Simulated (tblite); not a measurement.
Run report: C4H10O2, geometry relaxation

The run: geometry relaxation of C4H10O2, SMILES C[C@H](O)[C@H](C)O. Method and program: GFN2-xTB geometry optimisation, gas phase (tblite 0.8.0).

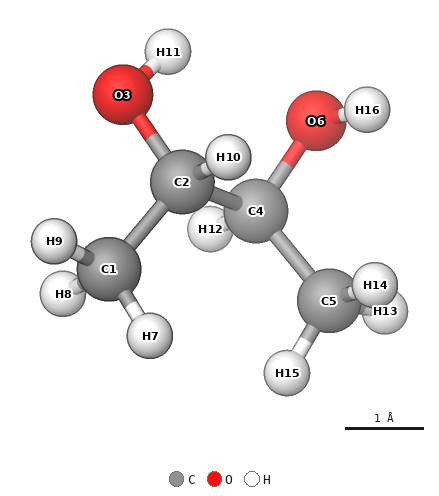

*The input geometry (ball-and-stick view, seen at a tilt; atoms are numbered from 1 in the order of the input).*

Bond lengths as drawn: C–C 1.52 to 1.54 Å, C–H 1.08 to 1.11 Å, C–O 1.41 to 1.43 Å and H–O 0.98 to 0.99 Å.

## Input file
```
{"job": {"xc": "GFN2-xTB", "basis": "xTB", "kind": "relax"}, "charge": 0, "multiplicity": 1}
C     -0.918200    -1.469500    -0.342500
C     -0.861200    -0.118700     0.355400
O     -2.007000     0.629400    -0.000400
C      0.395600     0.707500     0.002300
C      1.704200     0.036200     0.420600
O      0.284500     1.969100     0.672900
H     -0.118000    -2.130300    -0.032400
H     -0.871100    -1.334500    -1.424300
H     -1.876100    -1.963700    -0.126400
H     -0.918900    -0.269800     1.454300
H     -1.790700     1.567200     0.164700
H      0.401200     0.917400    -1.060800
H      2.540400     0.719900     0.247700
H      1.716200    -0.200700     1.479800
H      1.881300    -0.872700    -0.149200
H      0.430100     1.822100     1.639400
```

The first line tells a small driver script what to run in tblite; the rest is the geometry in Å.

Run as:
```bash
OMP_NUM_THREADS=1 python <driver script> task.json out
```

## The program's output
```
step      E/eV     max force
  0    -592.87756    1.142
  1    -592.90823    0.316
  2    -592.91431    0.306
  3    -592.92259    0.193
  4    -592.92459    0.106
  5    -592.92574    0.090
  6    -592.92662    0.101
  7    -592.92765    0.103
  8    -592.92837    0.078
  9    -592.92892    0.080
 10    -592.92949    0.075
 11    -592.93026    0.090
 12    -592.93110    0.086
 13    -592.93183    0.070
 14    -592.93245    0.061
 15    -592.93306    0.074
 16    -592.93360    0.067
 17    -592.93392    0.037
 18    -592.93392    0.037
 19    -592.93402    0.029
 20    -592.93421    0.040
 21    -592.93432    0.047
 22    -592.93450    0.036
 23    -592.93463    0.031
 24    -592.93477    0.027
 25    -592.93491    0.031
 26    -592.93503    0.029
 27    -592.93513    0.025
 28    -592.93521    0.019
 29    -592.93529    0.021
 30    -592.93537    0.022
 31    -592.93544    0.020
 32    -592.93553    0.023
 33    -592.93561    0.022
 34    -592.93569    0.023
 35    -592.93577    0.023
 36    -592.93588    0.028
 37    -592.93600    0.031
 38    -592.93609    0.022
 39    -592.93614    0.016
 40    -592.93617    0.013
 41    -592.93620    0.015
 42    -592.93624    0.014
 43    -592.93626    0.012
 44    -592.93628    0.010
 45    -592.93629    0.008
 46    -592.93630    0.008
 47    -592.93631    0.006
 48    -592.93631    0.007
 49    -592.93632    0.006
 50    -592.93632    0.007
 51    -592.93633    0.005
 52    -592.93633    0.005
 53    -592.93634    0.005
 54    -592.93634    0.006
 55    -592.93635    0.005
 56    -592.93635    0.004
 57    -592.93635    0.005
 58    -592.93636    0.007
 59    -592.93636    0.009
 60    -592.93637    0.006
 61    -592.93637    0.005
 62    -592.93638    0.005
 63    -592.93638    0.007
 64    -592.93639    0.007
 65    -592.93639    0.006
 66    -592.93640    0.005
 67    -592.93641    0.009
 68    -592.93641    0.011
 69    -592.93642    0.009
 70    -592.93643    0.005
 71    -592.93643    0.005
 72    -592.93644    0.006
 73    -592.93644    0.007
 74    -592.93644    0.004
 75    -592.93645    0.004
```

## Trajectory as extended XYZ (Å, eV, eV/Å), 7 of the 12 frames kept, from step=0 to step=75
```
16
Properties=species:S:1:pos:R:3:forces:R:3 step=0 energy=-592.87756
C    -0.9182   -1.4695   -0.3425   -0.4540  -0.2020  -0.2920
C    -0.8612   -0.1187    0.3554   -0.2380  -0.0170   0.1270
O    -2.0070    0.6294   -0.0004    0.1110   0.3040  -0.0830
C     0.3956    0.7075    0.0023    0.2030   0.0120   1.1240
C     1.7042    0.0362    0.4206    0.2430   0.0590  -0.2440
O     0.2845    1.9691    0.6729    0.0660  -0.2870   0.4640
H    -0.1180   -2.1303   -0.0324    0.0840   0.0580   0.1040
H    -0.8711   -1.3345   -1.4243    0.0560   0.0490   0.1110
H    -1.8761   -1.9637   -0.1264    0.2980   0.2540   0.0260
H    -0.9189   -0.2698    1.4543    0.3200  -0.0600  -0.0910
H    -1.7907    1.5672    0.1647   -0.0910  -0.3320  -0.0830
H     0.4012    0.9174   -1.0608   -0.0480   0.1800  -0.2220
H     2.5404    0.7199    0.2477   -0.1660  -0.0600  -0.1120
H     1.7162   -0.2007    1.4798   -0.2080  -0.1010   0.1130
H     1.8813   -0.8727   -0.1492   -0.0290   0.0510   0.0290
H     0.4301    1.8221    1.6394   -0.1460   0.0890  -0.9720
16
Properties=species:S:1:pos:R:3:forces:R:3 step=13 energy=-592.93183
C    -0.9152   -1.4634   -0.3521   -0.0160   0.0200  -0.0020
C    -0.8587   -0.1241    0.3681    0.0440   0.0000   0.0310
O    -2.0079    0.6158    0.0184    0.0560   0.0030   0.0420
C     0.3983    0.7079    0.0336   -0.0140  -0.0280  -0.0240
C     1.7039    0.0238    0.4242   -0.0250   0.0170   0.0170
O     0.2748    1.9784    0.6528    0.0160  -0.0100  -0.0280
H    -0.1145   -2.1178   -0.0209   -0.0250   0.0030  -0.0170
H    -0.8512   -1.3107   -1.4253    0.0340  -0.0060  -0.0210
H    -1.8719   -1.9255   -0.1288   -0.0120  -0.0500  -0.0170
H    -0.8639   -0.3069    1.4594   -0.0120   0.0190   0.0420
H    -1.7904    1.5505    0.1431   -0.0200   0.0120  -0.0040
H     0.3962    0.9225   -1.0408   -0.0060   0.0140  -0.0020
H     2.5305    0.7076    0.2454    0.0160  -0.0210  -0.0090
H     1.6947   -0.2411    1.4801   -0.0220  -0.0080   0.0340
H     1.8607   -0.8785   -0.1588   -0.0030   0.0470  -0.0170
H     0.4069    1.8703    1.6029   -0.0100  -0.0100  -0.0250
16
Properties=species:S:1:pos:R:3:forces:R:3 step=27 energy=-592.93513
C    -0.9152   -1.4593   -0.3528    0.0040  -0.0010  -0.0010
C    -0.8546   -0.1263    0.3805   -0.0100   0.0060   0.0010
O    -2.0066    0.6168    0.0515   -0.0230   0.0020   0.0090
C     0.3967    0.7039    0.0272    0.0050   0.0120   0.0010
C     1.6996    0.0230    0.4265    0.0100  -0.0070   0.0050
O     0.2763    1.9810    0.6305   -0.0020   0.0200  -0.0040
H    -0.1220   -2.1198   -0.0176    0.0040  -0.0130  -0.0080
H    -0.8291   -1.2946   -1.4234    0.0060  -0.0130  -0.0040
H    -1.8742   -1.9287   -0.1526   -0.0060   0.0170  -0.0020
H    -0.8460   -0.3097    1.4725   -0.0030  -0.0120   0.0050
H    -1.7837    1.5537    0.1493    0.0060  -0.0050   0.0090
H     0.3891    0.9090   -1.0488    0.0050  -0.0100  -0.0090
H     2.5309    0.7041    0.2600    0.0010   0.0090   0.0020
H     1.6765   -0.2509    1.4803    0.0000  -0.0040   0.0110
H     1.8620   -0.8718   -0.1648    0.0050  -0.0080  -0.0110
H     0.3926    1.8786    1.5830   -0.0020   0.0070  -0.0040
16
Properties=species:S:1:pos:R:3:forces:R:3 step=40 energy=-592.93617
C    -0.9184   -1.4581   -0.3583   -0.0010   0.0000   0.0020
C    -0.8523   -0.1300    0.3849    0.0010  -0.0030  -0.0010
O    -2.0077    0.6171    0.0766   -0.0030  -0.0080   0.0070
C     0.3973    0.7002    0.0235    0.0000   0.0030   0.0000
C     1.7013    0.0246    0.4315   -0.0040   0.0040  -0.0020
O     0.2747    1.9861    0.6077   -0.0040  -0.0020   0.0000
H    -0.1383   -2.1301   -0.0141   -0.0070  -0.0050  -0.0090
H    -0.8144   -1.2941   -1.4277   -0.0020   0.0040   0.0080
H    -1.8871   -1.9132   -0.1721    0.0020   0.0010  -0.0050
H    -0.8331   -0.3270    1.4746    0.0000   0.0120  -0.0020
H    -1.7797    1.5532    0.1740    0.0050  -0.0090  -0.0020
H     0.3909    0.8895   -1.0556    0.0030   0.0020   0.0000
H     2.5275    0.7151    0.2768    0.0010  -0.0120   0.0050
H     1.6710   -0.2581    1.4834    0.0010   0.0060  -0.0080
H     1.8747   -0.8644   -0.1664    0.0030   0.0070   0.0070
H     0.3859    1.8984    1.5623    0.0030   0.0010  -0.0010
16
Properties=species:S:1:pos:R:3:forces:R:3 step=47 energy=-592.93631
C    -0.9195   -1.4587   -0.3589    0.0010   0.0060   0.0020
C    -0.8510   -0.1316    0.3861    0.0020   0.0030   0.0010
O    -2.0082    0.6144    0.0818    0.0010  -0.0010   0.0000
C     0.3975    0.7004    0.0225   -0.0030  -0.0020   0.0000
C     1.7014    0.0259    0.4325   -0.0010   0.0000   0.0000
O     0.2723    1.9870    0.6043    0.0010   0.0000  -0.0010
H    -0.1426   -2.1350   -0.0160   -0.0030  -0.0010  -0.0040
H    -0.8133   -1.2915   -1.4274    0.0000  -0.0010   0.0020
H    -1.8904   -1.9107   -0.1765    0.0020   0.0010   0.0000
H    -0.8290   -0.3267    1.4760    0.0030  -0.0040  -0.0030
H    -1.7786    1.5503    0.1761   -0.0010  -0.0010  -0.0030
H     0.3919    0.8881   -1.0570   -0.0020  -0.0020   0.0030
H     2.5292    0.7146    0.2803    0.0000   0.0040  -0.0020
H     1.6697   -0.2575    1.4838   -0.0030   0.0030   0.0040
H     1.8764   -0.8627   -0.1652   -0.0010  -0.0040   0.0010
H     0.3866    1.9027    1.5588    0.0020  -0.0030  -0.0010
16
Properties=species:S:1:pos:R:3:forces:R:3 step=61 energy=-592.93637
C    -0.9206   -1.4581   -0.3610    0.0000  -0.0010  -0.0020
C    -0.8501   -0.1330    0.3869   -0.0010  -0.0010   0.0020
O    -2.0090    0.6125    0.0883    0.0010   0.0020  -0.0040
C     0.3972    0.6996    0.0220    0.0000   0.0020   0.0020
C     1.7013    0.0272    0.4344   -0.0010   0.0010   0.0000
O     0.2718    1.9868    0.6026   -0.0010   0.0030  -0.0010
H    -0.1448   -2.1366   -0.0203   -0.0010  -0.0030  -0.0030
H    -0.8149   -1.2890   -1.4292    0.0010   0.0020  -0.0030
H    -1.8923   -1.9084   -0.1793    0.0010  -0.0030   0.0020
H    -0.8247   -0.3315    1.4760    0.0000   0.0000   0.0040
H    -1.7777    1.5487    0.1739    0.0010   0.0020   0.0030
H     0.3912    0.8862   -1.0577    0.0020  -0.0030   0.0020
H     2.5287    0.7159    0.2786   -0.0010  -0.0020  -0.0010
H     1.6690   -0.2499    1.4875    0.0020   0.0010  -0.0020
H     1.8763   -0.8649   -0.1581   -0.0010   0.0000   0.0030
H     0.3910    1.9034    1.5566   -0.0010   0.0000  -0.0010
16
Properties=species:S:1:pos:R:3:forces:R:3 step=75 energy=-592.93645
C    -0.9224   -1.4578   -0.3655    0.0000   0.0010   0.0000
C    -0.8500   -0.1358    0.3881    0.0000   0.0010  -0.0010
O    -2.0079    0.6126    0.0932   -0.0010   0.0000   0.0010
C     0.3969    0.6977    0.0231    0.0010   0.0000  -0.0020
C     1.7018    0.0291    0.4383    0.0010   0.0000   0.0010
O     0.2691    1.9869    0.5988    0.0000  -0.0010   0.0000
H    -0.1454   -2.1380   -0.0308   -0.0020   0.0000  -0.0010
H    -0.8200   -1.2834   -1.4333    0.0000   0.0000   0.0010
H    -1.8933   -1.9095   -0.1829    0.0020  -0.0010   0.0020
H    -0.8236   -0.3383    1.4765    0.0010   0.0000  -0.0010
H    -1.7732    1.5481    0.1789   -0.0040   0.0010   0.0010
H     0.3918    0.8801   -1.0571    0.0010   0.0000  -0.0030
H     2.5292    0.7148    0.2706    0.0010  -0.0020  -0.0010
H     1.6739   -0.2350    1.4948   -0.0010  -0.0010   0.0010
H     1.8730   -0.8705   -0.1439    0.0010   0.0000   0.0020
H     0.3926    1.9079    1.5526   -0.0030   0.0000   0.0010
```

## Results in brief

| quantity | value |
| --- | --- |
| outcome | converged |
| total energy | −592.9364 eV |
| hardware | 1 CPU thread, shared host |
| peak memory | 0.2 GiB |

Run time: the GFN2-xTB geometry optimisation behind this (16 atoms in its input) took 0.45 s of wall time on one thread of Intel Xeon 6975P-C. The machine was shared with other jobs.
